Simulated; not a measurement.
**CH4F2Si: molecular dynamics**

Purpose: to follow the molecule's vibrations and see whether its bonds hold. The start is relaxed first. Runs: 150 steps of 0.5 fs at constant energy, with velocities drawn for 700 K; 150 steps of 0.5 fs under a Langevin thermostat at 2000 K. SMILES of the start: C[SiH](F)F.

Method: RKS B3LYP-D4/6-31G*.

### 1 The starting structure

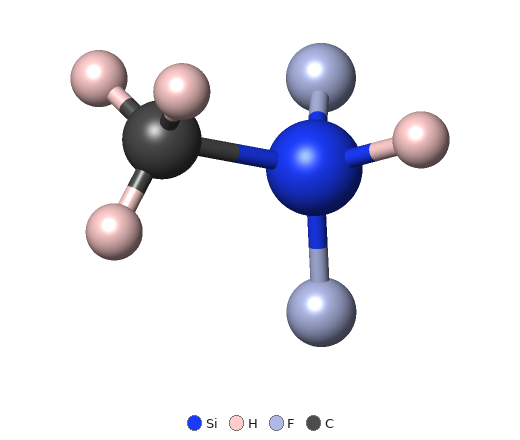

Start, viewed from a chosen angle; silicon blue, hydrogen pink, fluorine light blue, carbon dark grey.

Coordinates:

```xyz
8

Si    0.0000    0.0000    0.0000
H     0.0000    0.0000    1.4600
F     1.4994    0.0000   -0.5295
F    -0.7489    1.2974   -0.5295
C    -0.8808   -1.5259   -0.6227
H    -1.3804   -2.0377    0.2261
H    -1.6409   -1.2332   -1.3768
H    -0.1449   -2.2146   -1.0879
```

### 2 Relaxing the start

The input, input.yaml:

```yaml
crystal:
  periodic: [false, false, false]
  atoms:
    - { symbol: Si, position_ang: [0.0, 0.0, 0.0] }
    - { symbol: H, position_ang: [0.0, 0.0, 1.46] }
    - { symbol: F, position_ang: [1.4994, 0.0, -0.5295] }
    - { symbol: F, position_ang: [-0.7489, 1.2974, -0.5295] }
    - { symbol: C, position_ang: [-0.8808, -1.5259, -0.6227] }
    - { symbol: H, position_ang: [-1.3804, -2.0377, 0.2261] }
    - { symbol: H, position_ang: [-1.6409, -1.2332, -1.3768] }
    - { symbol: H, position_ang: [-0.1449, -2.2146, -1.0879] }
basis:
  gaussian: { orbitals: "6-31G*" }
hamiltonian:
  xc: b3lyp
  dispersion: d4
relax:
  f_tol: 0.02
  max_steps: 40
```

Command:

```console
dft run input.yaml --threads 1 --pin off --max-ram 2048MiB --backend cpu --events-out ev --progress --plain --runs-dir out
```

The log of the run:

```text
Warning: RAYON_NUM_THREADS=1 ignored (pool sized by the plan → 1); use --threads N
The last accepted step is kept in <dir> (removed where the run ends without a failure and the disk answers)
Engine: dft, aarch64-unknown-linux-gnu
Functional definition: B3LYP
  parameter a0 = 0.2
  parameter ax = 0.72
  parameter ac = 0.81
  exchange = (1 - a0 - ax)*slater_x + ax*b88_x + a0*exact_x
  correlation = (1 - ac)*vwn_rpa_c + ac*lyp_c
749 factors; integrals over basis functions are off by at most 5.0e-4 eV
mean field evaluation 1: about -14411.6222 eV, gradient 5.5e1 eV
mean field evaluation 2: about -14408.2601 eV, gradient 7.0e1 eV
mean field evaluation 4: about -14417.1708 eV, gradient 2.1e0 eV
mean field evaluation 8: about -14417.1918 eV, gradient 2.4e-2 eV
mean field -14417.19182357 eV, -529.8220271927 hartree, gradient 1.2e-5 eV, S^2 0.000000; 0 other end points of the search recorded, 0 dependent functions left out
the calculation of the forces begins
reference -14417.19202870 eV, -529.8220347309 hartree; 21, 21 occupied and 51, 51 virtual orbitals, 749 factors
relax step   1: F+E_penalty+E_count = -14417.39367079 eV  Δ(F+E_penalty+E_count) = +0.000e0 eV  max|allowed force component| = 1.075e0 eV/Å  Δτ_max = 0.0000 Å  (24 SCF iters, accepted)
these checks for a lower state are left out or cut short: starts, cluster_reference, orbital_swaps, neighbouring_geometries, increment
749 factors; integrals over basis functions are off by at most 5.2e-4 eV
mean field evaluation 16: about -14417.2163 eV, gradient 2.0e0 eV
mean field -14417.24171840 eV, -529.8238607939 hartree, gradient 4.9e-5 eV, S^2 0.000000; 0 other end points of the search recorded, 0 dependent functions left out
the calculation of the forces begins
reference -14417.24192389 eV, -529.8238683453 hartree; 21, 21 occupied and 51, 51 virtual orbitals, 749 factors
relax step   2: F+E_penalty+E_count = -14417.44294445 eV  Δ(F+E_penalty+E_count) = -4.927e-2 eV  max|allowed force component| = 5.056e-1 eV/Å  Δτ_max = 0.0822 Å  (25 SCF iters, accepted)
these checks for a lower state are left out or cut short: starts, cluster_reference, orbital_swaps, neighbouring_geometries, increment
749 factors; integrals over basis functions are off by at most 5.3e-4 eV
mean field -14417.24912985 eV, -529.8241331597 hartree, gradient 4.8e-5 eV, S^2 0.000000; 0 other end points of the search recorded, 0 dependent functions left out
the calculation of the forces begins
reference -14417.24933530 eV, -529.8241407097 hartree; 21, 21 occupied and 51, 51 virtual orbitals, 749 factors
relax step   3: F+E_penalty+E_count = -14417.45022071 eV  Δ(F+E_penalty+E_count) = -7.276e-3 eV  max|allowed force component| = 1.608e-1 eV/Å  Δτ_max = 0.0230 Å  (24 SCF iters, accepted)
these checks for a lower state are left out or cut short: starts, cluster_reference, orbital_swaps, neighbouring_geometries, increment
749 factors; integrals over basis functions are off by at most 5.2e-4 eV
mean field evaluation 32: about -14417.2679 eV, gradient 8.3e-6 eV
mean field -14417.26793792 eV, -529.8248243434 hartree, gradient 8.3e-6 eV, S^2 0.000000; 0 other end points of the search recorded, 0 dependent functions left out
the calculation of the forces begins
reference -14417.26814351 eV, -529.8248318986 hartree; 21, 21 occupied and 51, 51 virtual orbitals, 749 factors
relax step   4: F+E_penalty+E_count = -14417.46910482 eV  Δ(F+E_penalty+E_count) = -1.888e-2 eV  max|allowed force component| = 2.836e-1 eV/Å  Δτ_max = 0.2000 Å  (27 SCF iters, accepted)
these checks for a lower state are left out or cut short: starts, cluster_reference, orbital_swaps, neighbouring_geometries, increment
749 factors; integrals over basis functions are off by at most 5.2e-4 eV
mean field -14417.23079128 eV, -529.8234592297 hartree, gradient 7.4e-6 eV, S^2 0.000000; 0 other end points of the search recorded, 0 dependent functions left out
the calculation of the forces begins
reference -14417.23099694 eV, -529.8234667874 hartree; 21, 21 occupied and 51, 51 virtual orbitals, 749 factors
relax step   5: F+E_penalty+E_count = -14417.43198417 eV  Δ(F+E_penalty+E_count) = +3.712e-2 eV  max|allowed force component| = 8.877e-1 eV/Å  Δτ_max = 0.1988 Å  (26 SCF iters, rejected (line search))
these checks for a lower state are left out or cut short: starts, cluster_reference, orbital_swaps, neighbouring_geometries, increment
749 factors; integrals over basis functions are off by at most 5.2e-4 eV
mean field -14417.27975822 eV, -529.8252587314 hartree, gradient 6.2e-5 eV, S^2 0.000000; 0 other end points of the search recorded, 0 dependent functions left out
the calculation of the forces begins
reference -14417.27996378 eV, -529.8252662857 hartree; 21, 21 occupied and 51, 51 virtual orbitals, 749 factors
relax step   6: F+E_penalty+E_count = -14417.48108210 eV  Δ(F+E_penalty+E_count) = -1.198e-2 eV  max|allowed force component| = 4.776e-2 eV/Å  Δτ_max = 0.0993 Å  (21 SCF iters, accepted)
these checks for a lower state are left out or cut short: starts, cluster_reference, orbital_swaps, neighbouring_geometries, increment
749 factors; integrals over basis functions are off by at most 5.2e-4 eV
mean field -14417.28665246 eV, -529.8255120900 hartree, gradient 6.1e-5 eV, S^2 0.000000; 0 other end points of the search recorded, 0 dependent functions left out
the calculation of the forces begins
reference -14417.28685746 eV, -529.8255196238 hartree; 21, 21 occupied and 51, 51 virtual orbitals, 749 factors
relax step   7: F+E_penalty+E_count = -14417.48811241 eV  Δ(F+E_penalty+E_count) = -7.030e-3 eV  max|allowed force component| = 1.820e-1 eV/Å  Δτ_max = 0.0999 Å  (23 SCF iters, accepted)
these checks for a lower state are left out or cut short: starts, cluster_reference, orbital_swaps, neighbouring_geometries, increment
749 factors; integrals over basis functions are off by at most 5.1e-4 eV
mean field -14417.29136291 eV, -529.8256851959 hartree, gradient 1.2e-5 eV, S^2 0.000000; 0 other end points of the search recorded, 0 dependent functions left out
the calculation of the forces begins
reference -14417.29156826 eV, -529.8256927422 hartree; 21, 21 occupied and 51, 51 virtual orbitals, 749 factors
relax step   8: F+E_penalty+E_count = -14417.49296084 eV  Δ(F+E_penalty+E_count) = -4.848e-3 eV  max|allowed force component| = 2.049e-1 eV/Å  Δτ_max = 0.1333 Å  (26 SCF iters, accepted)
these checks for a lower state are left out or cut short: starts, cluster_reference, orbital_swaps, neighbouring_geometries, increment
749 factors; integrals over basis functions are off by at most 4.9e-4 eV
mean field -14417.26383369 eV, -529.8246735156 hartree, gradient 4.6e-5 eV, S^2 0.000000; 0 other end points of the search recorded, 0 dependent functions left out
the calculation of the forces begins
reference -14417.26403837 eV, -529.8246810376 hartree; 21, 21 occupied and 51, 51 virtual orbitals, 749 factors
relax step   9: F+E_penalty+E_count = -14417.46533737 eV  Δ(F+E_penalty+E_count) = +2.762e-2 eV  max|allowed force component| = 6.269e-1 eV/Å  Δτ_max = 0.0678 Å  (23 SCF iters, rejected (line search))
these checks for a lower state are left out or cut short: starts, cluster_reference, orbital_swaps, neighbouring_geometries, increment
749 factors; integrals over basis functions are off by at most 5.0e-4 eV
mean field evaluation 64: about -14417.2955 eV, gradient 6.1e-2 eV
mean field -14417.29554156 eV, -529.8258387583 hartree, gradient 4.9e-5 eV, S^2 0.000000; 0 other end points of the search recorded, 0 dependent functions left out
the calculation of the forces begins
reference -14417.29574681 eV, -529.8258463013 hartree; 21, 21 occupied and 51, 51 virtual orbitals, 749 factors
relax step  10: F+E_penalty+E_count = -14417.49705642 eV  Δ(F+E_penalty+E_count) = -4.096e-3 eV  max|allowed force component| = 6.324e-3 eV/Å  Δτ_max = 0.0282 Å  (25 SCF iters, accepted)
749 factors; integrals over basis functions are off by at most 5.0e-4 eV
mean field -14417.29554156 eV, -529.8258387583 hartree, gradient 4.9e-5 eV, S^2 0.000000; 1 other end points of the search recorded, 0 dependent functions left out
the calculation of the forces begins
reference -14417.29574681 eV, -529.8258463012 hartree; 21, 21 occupied and 51, 51 virtual orbitals, 749 factors
Total energy: -14417.49726167 eV, -529.8332518358 hartree
Atom 0 at    -0.002161    -0.026079     0.017272 Å, force     0.003443     0.006324     0.000670 eV/Å
Atom 1 at     0.378658    -0.119494     1.446048 Å, force    -0.000571    -0.000620    -0.004821 eV/Å
Atom 2 at     1.332701     0.234608    -0.837739 Å, force    -0.000121    -0.000595    -0.000527 eV/Å
Atom 3 at    -0.937327     1.267386    -0.165251 Å, force    -0.001264    -0.000520     0.003051 eV/Å
Atom 4 at    -0.878426    -1.529328    -0.629092 Å, force    -0.002281    -0.004789     0.001496 eV/Å
Atom 5 at    -1.788970    -1.727230    -0.052273 Å, force    -0.003191     0.000156    -0.000463 eV/Å
Atom 6 at    -1.164611    -1.399109    -1.678475 Å, force     0.003464     0.002283    -0.001137 eV/Å
Atom 7 at    -0.236363    -2.414753    -0.560790 Å, force     0.000521    -0.002240     0.001731 eV/Å
Dipole moment:    -0.149995    -0.392807     0.096987 e Å
```

Wall time 32 s (1 thread of Arm Neoverse V1, shared host); peak memory 0.14 GiB.

The steps of the relaxation:

```tsv
step	energy from step 1 (eV)	largest force component (eV/Å)
1	0.0000	1.0750
2	-0.0493	0.5056
3	-0.0565	0.1608
4	-0.0754	0.2836
5x	-0.0383	0.8877
6	-0.0874	0.0478
7	-0.0944	0.1820
8	-0.0993	0.2049
9x	-0.0717	0.6269
10	-0.1034	0.0063
```

Step 1 is the start. 2 steps were tried and not accepted (5, 9; marked x where the table lists them).

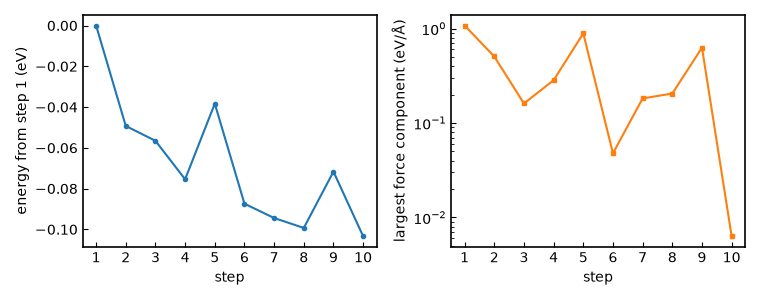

How energy and force went from step to step.

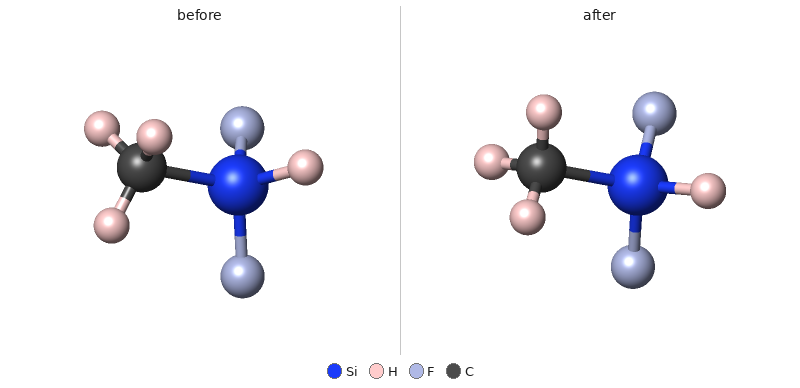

The structure before (left) and after (right), drawn at the same scale.

After: Bond lengths: Si1–H2 1.482 Å, Si1–F3 1.607 Å, Si1–F4 1.607 Å, Si1–C5 1.856 Å, C5–H6 1.096 Å, C5–H7 1.095 Å, C5–H8 1.096 Å. Angles: H2–Si1–F3 108.1°, H2–Si1–F4 108.1°, H2–Si1–C5 114.0°, F3–Si1–F4 107.0°, F3–Si1–C5 109.8°, F4–Si1–C5 109.7°, Si1–C5–H6 110.8°, Si1–C5–H7 111.1°, Si1–C5–H8 110.9°, H6–C5–H7 108.0°, H6–C5–H8 107.9°, H7–C5–H8 108.0°.

### 3 Run 1

150 steps of 0.5 fs at constant energy, with velocities drawn for 700 K, from the relaxed start.

The input, input.yaml:

```yaml
crystal:
  periodic: [false, false, false]
  atoms:
    - { symbol: Si, position_ang: [-0.002161, -0.026079, 0.017272] }
    - { symbol: H, position_ang: [0.378658, -0.119494, 1.446048] }
    - { symbol: F, position_ang: [1.332701, 0.234608, -0.837739] }
    - { symbol: F, position_ang: [-0.937327, 1.267386, -0.165251] }
    - { symbol: C, position_ang: [-0.878426, -1.529328, -0.629092] }
    - { symbol: H, position_ang: [-1.78897, -1.72723, -0.052273] }
    - { symbol: H, position_ang: [-1.164611, -1.399109, -1.678475] }
    - { symbol: H, position_ang: [-0.236363, -2.414753, -0.56079] }
basis:
  gaussian: { orbitals: "6-31G*" }
hamiltonian:
  xc: b3lyp
  dispersion: d4
md:
  timestep: 0.5
  n_steps: 150
  ensemble: nve
  temperature: 700.0
  initial_velocities: maxwell_boltzmann
  seed: 946281
```

Command:

```console
dft run input.yaml --threads 1 --pin off --max-ram 2048MiB --backend cpu --events-out ev --progress --plain --runs-dir out
```

The log of the run, cut to the lines that bear on the results:

```text
Warning: RAYON_NUM_THREADS=1 ignored (pool sized by the plan → 1); use --threads N
[...]
[... 1 set-up line as earlier in the session ...]
[...]
744 factors; integrals over basis functions are off by at most 5.1e-4 eV
[...]
mean field -14417.29553453 eV, -529.8258384999 hartree, gradient 5.0e-6 eV, S^2 0.000000; 0 other end points of the search recorded, 0 dependent functions left out
[...]
reference -14417.29573946 eV, -529.8258460311 hartree; 21, 21 occupied and 51, 51 virtual orbitals, 744 factors
md step     0: t =     0.00 fs  T =   700.0 K  F+E_penalty+E_count = -14417.49704939 eV  E_kin = 0.542892 eV  conserved = -14416.95415740 eV  (24 SCF iters)
[...]
md step    19: t =     9.50 fs  T =   289.3 K  F+E_penalty+E_count = -14417.17706991 eV  E_kin = 0.224354 eV  conserved = -14416.95271586 eV  (24 SCF iters, 3 dispersion substeps)
[...]
md step    38: t =    19.00 fs  T =   305.8 K  F+E_penalty+E_count = -14417.18857182 eV  E_kin = 0.237163 eV  conserved = -14416.95140837 eV  (24 SCF iters, 3 dispersion substeps)
[...]
md step    57: t =    28.50 fs  T =   306.3 K  F+E_penalty+E_count = -14417.19070939 eV  E_kin = 0.237523 eV  conserved = -14416.95318591 eV  (25 SCF iters, 3 dispersion substeps)
[...]
md step    74: t =    37.00 fs  T =   385.6 K  F+E_penalty+E_count = -14417.25188939 eV  E_kin = 0.299093 eV  conserved = -14416.95279629 eV  (24 SCF iters, 3 dispersion substeps)
md step    75: t =    37.50 fs  T =   414.9 K  F+E_penalty+E_count = -14417.27487085 eV  E_kin = 0.321752 eV  conserved = -14416.95311844 eV  (25 SCF iters, 3 dispersion substeps)
```

### 4 The output, continued: dynamics from the start

The log, continued, cut to the lines that bear on the results:

```text
md step    76: t =    38.00 fs  T =   430.8 K  F+E_penalty+E_count = -14417.28750840 eV  E_kin = 0.334147 eV  conserved = -14416.95336147 eV  (25 SCF iters, 3 dispersion substeps)
[...]
md step    94: t =    47.00 fs  T =   339.2 K  F+E_penalty+E_count = -14417.21515959 eV  E_kin = 0.263094 eV  conserved = -14416.95206563 eV  (25 SCF iters, 3 dispersion substeps)
[...]
md step   112: t =    56.00 fs  T =   173.0 K  F+E_penalty+E_count = -14417.08573813 eV  E_kin = 0.134189 eV  conserved = -14416.95154936 eV  (25 SCF iters, 3 dispersion substeps)
[...]
md step   130: t =    65.00 fs  T =   447.2 K  F+E_penalty+E_count = -14417.29946533 eV  E_kin = 0.346855 eV  conserved = -14416.95261017 eV  (24 SCF iters, 3 dispersion substeps)
[...]
Total energy: -14417.19713736 eV, -529.8222224709 hartree
Atom 0 at    -0.027603    -0.046238     0.004541 Å, force     1.754521     0.895797     1.711042 eV/Å
Atom 1 at     0.341305     0.028787     1.488865 Å, force    -0.221695    -0.368836    -0.733582 eV/Å
Atom 2 at     1.327703     0.247256    -0.806384 Å, force     0.069446    -0.173494    -0.191019 eV/Å
Atom 3 at    -0.905223     1.269593    -0.193746 Å, force    -0.658935     0.167207    -0.312268 eV/Å
Atom 4 at    -0.845358    -1.539643    -0.607345 Å, force    -0.743856     0.621443    -0.090924 eV/Å
Atom 5 at    -1.556395    -1.878539     0.123157 Å, force    -0.037970    -0.863940     0.744583 eV/Å
Atom 6 at    -1.524451    -1.105927    -1.314068 Å, force    -0.469001     0.191318    -1.211708 eV/Å
Atom 7 at    -0.267803    -2.300287    -1.101771 Å, force     0.307491    -0.469495     0.083875 eV/Å
Dipole moment:    -0.250923    -0.456353     0.020137 e Å
```

Run time: 6.5 min. Hardware: 1 thread of Arm Neoverse V1, shared host; peak memory 0.13 GiB.

### 5 The trajectory

The trajectory, every 11 steps (energies from step 0):

```tsv
time (fs)	T (K)	potential energy change (meV/atom)	total energy change (meV/atom)
0.0	700	0.0	0.00
5.5	264	42.5	0.23
11.0	272	41.7	0.21
16.5	354	33.7	0.18
22.0	601	9.6	0.06
27.5	287	40.2	0.20
33.0	217	47.0	0.22
38.5	429	26.3	0.09
44.0	538	15.8	0.05
49.5	277	41.3	0.24
55.0	211	47.7	0.25
60.5	374	31.8	0.17
66.0	504	19.1	0.15
71.5	234	45.5	0.28
75.0	315	37.5	0.16
```

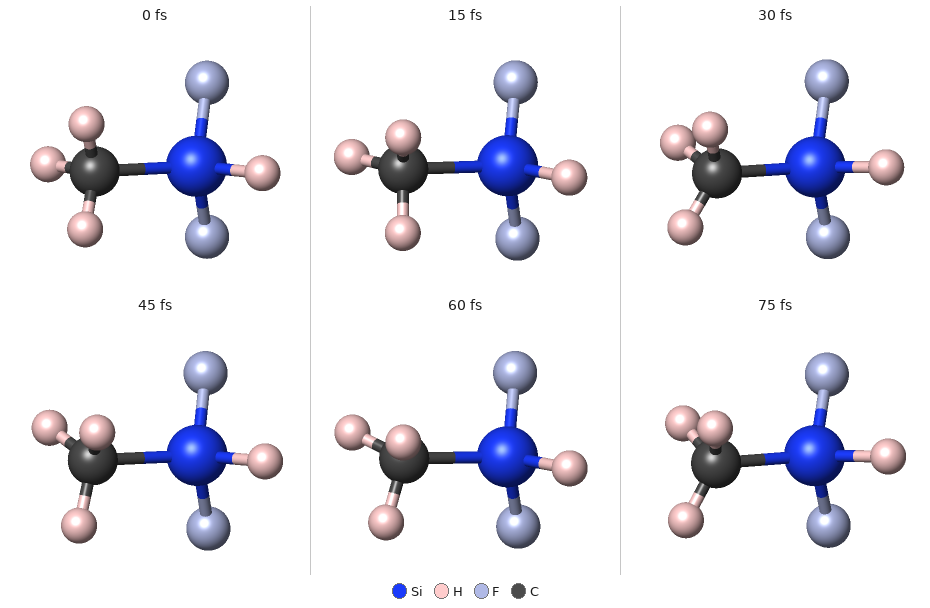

The system at six times, viewed from a chosen angle. Sticks join atoms within a bonding distance in each frame.

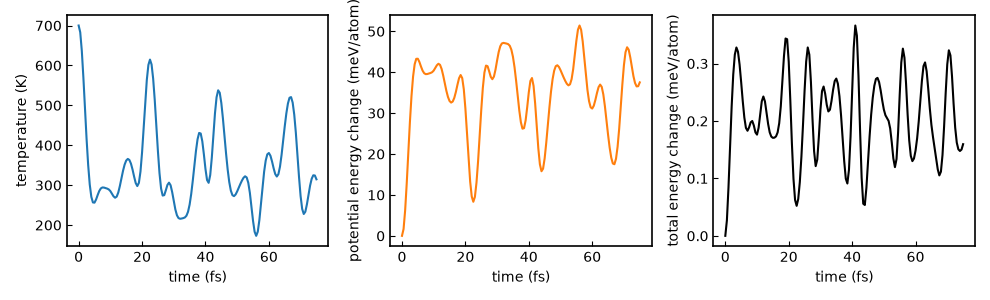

Time series of the run, each on its own scale.

### 6 Snapshots as a file

Positions (Å) and forces (eV/Å):

```xyz
8
time_fs=9.5 T=289 dE=0.3200
Si   -0.007   -0.011    0.041    0.396   -0.589   -2.966
H     0.399   -0.219    1.385    0.258    0.009    1.280
F     1.367    0.229   -0.849   -1.217   -0.142    0.870
F    -0.946    1.248   -0.175   -0.175    0.866    0.289
C    -0.910   -1.503   -0.650    0.112   -0.403    1.815
H    -1.738   -1.880   -0.004    0.591    0.352    0.022
H    -1.303   -1.593   -1.626   -0.295    0.736   -1.459
H    -0.123   -2.243   -0.617    0.330   -0.829    0.149
8
time_fs=19.0 T=306 dE=0.3085
Si    0.004   -0.014    0.013   -0.087   -0.675    1.451
H     0.409   -0.216    1.560   -0.440    0.416   -1.732
F     1.354    0.219   -0.828   -0.098    0.156    0.063
F    -0.960    1.262   -0.174    0.327    0.041    0.148
C    -0.905   -1.522   -0.646    0.910    0.563    2.639
H    -1.592   -1.871    0.161   -0.180    0.371   -0.901
H    -1.306   -1.308   -1.598   -0.915   -0.143   -1.143
H    -0.147   -2.282   -0.669    0.484   -0.730   -0.526
8
time_fs=28.0 T=301 dE=0.3109
Si    0.006   -0.030   -0.009   -1.302    0.963    0.067
H     0.325   -0.017    1.363    0.443   -0.173    1.577
F     1.337    0.215   -0.804    1.082    0.280   -0.899
F    -0.961    1.277   -0.167    0.407   -0.764   -0.282
C    -0.841   -1.525   -0.602   -2.145   -0.174   -0.787
H    -1.718   -1.785    0.045    1.018   -0.288    0.138
H    -1.433   -1.210   -1.475    0.312    0.208   -0.366
H    -0.290   -2.393   -0.971    0.187   -0.052    0.552
8
time_fs=37.5 T=415 dE=0.2222
Si   -0.014   -0.024   -0.001    1.256    0.160    1.059
H     0.350    0.049    1.448   -0.058   -0.331   -0.193
F     1.356    0.222   -0.812   -0.203    0.054   -0.143
F    -0.947    1.265   -0.170   -0.290    0.013   -0.442
C    -0.862   -1.534   -0.618   -0.936   -0.302   -0.511
H    -1.549   -1.918    0.174    0.006    0.477   -0.658
H    -1.424   -1.087   -1.495    0.048   -0.914    0.771
H    -0.319   -2.438   -0.968    0.176    0.843    0.118
8
time_fs=47.0 T=339 dE=0.2819
Si   -0.006   -0.012    0.029    0.824   -0.850    0.500
H     0.392   -0.133    1.566   -0.395    0.158   -1.582
F     1.369    0.231   -0.827   -0.886   -0.133    0.597
F    -0.943    1.253   -0.191   -0.189    0.644    0.089
C    -0.918   -1.538   -0.643    0.423    0.722   -0.651
H    -1.527   -1.945    0.171    0.112   -0.311   -0.093
H    -1.615   -1.317   -1.526    1.177   -0.286    1.073
H    -0.071   -2.219   -0.926   -1.066    0.057    0.067
8
time_fs=56.0 T=173 dE=0.4113
Si    0.014   -0.020    0.044   -1.915    0.228   -3.623
H     0.358   -0.240    1.355    0.649   -0.102    2.464
F     1.350    0.236   -0.820   -0.140   -0.043    0.239
F    -0.945    1.263   -0.209    0.545   -0.133    0.519
C    -0.931   -1.505   -0.636    1.154   -1.065   -1.356
H    -1.455   -2.075    0.104   -0.458   -0.149    0.967
H    -1.609   -1.524   -1.525    0.496    0.911    0.567
H    -0.123   -2.217   -0.959   -0.332    0.353    0.224
8
time_fs=65.5 T=479 dE=0.1724
Si   -0.001   -0.033    0.016   -0.269   -0.181    1.573
H     0.418   -0.211    1.518   -0.440    0.366   -1.210
F     1.325    0.239   -0.804    0.743    0.145   -0.478
F    -0.928    1.271   -0.207    0.159   -0.257    0.270
C    -0.895   -1.529   -0.625    0.940    0.844   -0.541
H    -1.414   -1.985    0.186   -0.936   -0.385    0.560
H    -1.537   -1.172   -1.439   -0.203   -0.484    0.081
H    -0.171   -2.263   -0.986    0.006   -0.048   -0.256
8
time_fs=75.0 T=315 dE=0.3001
Si   -0.028   -0.046    0.004    1.754    0.896    1.711
H     0.341    0.029    1.489   -0.222   -0.369   -0.734
F     1.328    0.247   -0.806    0.069   -0.173   -0.191
F    -0.905    1.270   -0.194   -0.659    0.167   -0.312
C    -0.845   -1.540   -0.607   -0.744    0.621   -0.091
H    -1.556   -1.879    0.123   -0.038   -0.864    0.745
H    -1.524   -1.106   -1.314   -0.469    0.191   -1.212
H    -0.268   -2.300   -1.102    0.307   -0.469    0.084
```

Reading of run 1. The temperature starts at 700 K and averages 349 K in the second half, where it ranges from 173 to 538 K; a mean near half the start is what vibrations about a minimum give, since they share energy equally between motion and strain. The total energy strays from its start by at most 0.37 meV/atom, 1.1 % of the mean kinetic energy, so a step of 0.5 fs is short enough over this time. No bond forms or breaks.

(Part 1 of 2 ends here.)
